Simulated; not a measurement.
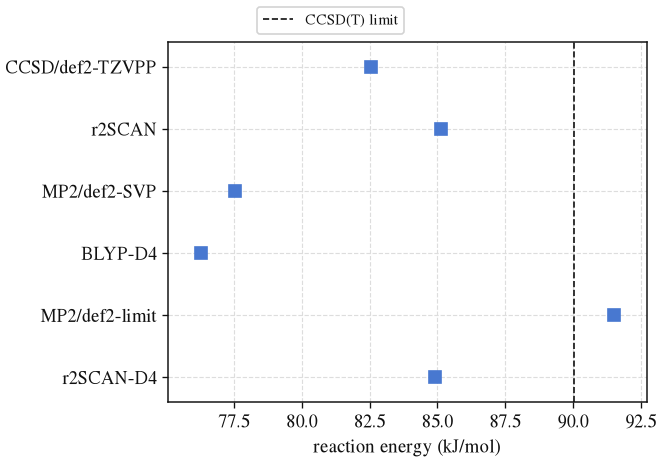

Electronic reaction energy of ZnH₂SeO ([OH][Zn][SeH]) + CH₄O (CO) → CH₄O₂Zn (C[O][Zn][OH]) + H₂Se ([SeH2]) (SMILES in brackets) at several levels (functionals in def2-TZVPP unless a basis is named), isolated molecules at PBE0-D4 triple-zeta geometries, minima by their frequencies, no zero-point or thermal terms. The line is frozen-core CCSD(T) at the basis limit (MP2 extrapolated from triple and quadruple zeta, plus CCSD(T) less MP2 in a smaller set). Choice of cores on heavy atoms: Zn/Cu 3s3p. No dispersion term is added to r2SCAN. The distance of CCSD/def2-TZVPP and MP2/def2-SVP to the limit includes basis error. The limit lies 9.0 kJ/mol from CCSD(T)/def2-TZVPP, so the line itself is uncertain by a part of that.

**What range do the values span, the line included?**

From 76.3 kJ/mol (BLYP-D4) to 91.5 kJ/mol (MP2/def2-limit).

**What do zero-point energy and temperature add?**

Zero-point change −11.2 kJ/mol; at 298.15 K and 1 bar the CCSD(T) limit plus thermal terms gives an enthalpy of reaction of 79.9 and a free energy of 80.8 kJ/mol (harmonic PBE0-D4 modes, ideal gas).

Caveats: no scalar relativity up to krypton; outer-core shells are correlated without core-valence functions, which makes the correlated values less sure; one conformer of each flexible molecule.
